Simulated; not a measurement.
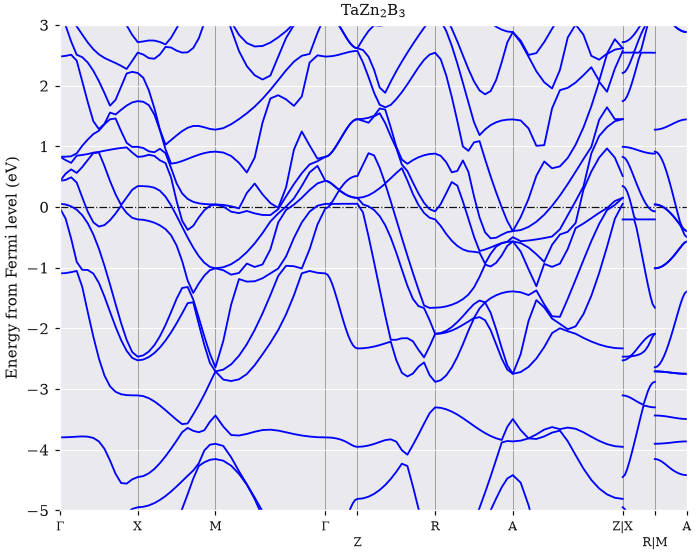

Band structure. Energies are counted from the Fermi level.

Question: What lattice type does the k path imply?

Answer: A primitive tetragonal lattice: the path Γ–X–M–Γ–Z–R–A–Z|X–R|M–A runs through the special points of its Brillouin zone.

Calculation on TaZn₂B₃, space group P4/mmm, 6 atoms in the cell.

Computed with an electronic-structure code: DFT PBE, scalar-relativistic, plane waves, PAW, no spin polarisation, 10×10×6 k mesh, 420 eV cutoff.

Question: Is there a gap at the Fermi level?

Answer: A metal: bands cross the Fermi level along this path.

Question: Which levels at X lie nearest to the Fermi level?

Answer: At X the nearest levels lie 0.21 eV below and 0.34 eV above the Fermi level.

The structure is an invented one, so it need not be a known or stable phase. Spin-orbit coupling is left out, which matters for Ta.

Time and hardware: the PBE single point behind this (6 atoms in its input) needed 2 min of wall time on one thread of Arm Neoverse V1, with a peak memory of 0.61 GiB. The host was shared with other jobs. The program was a development build.
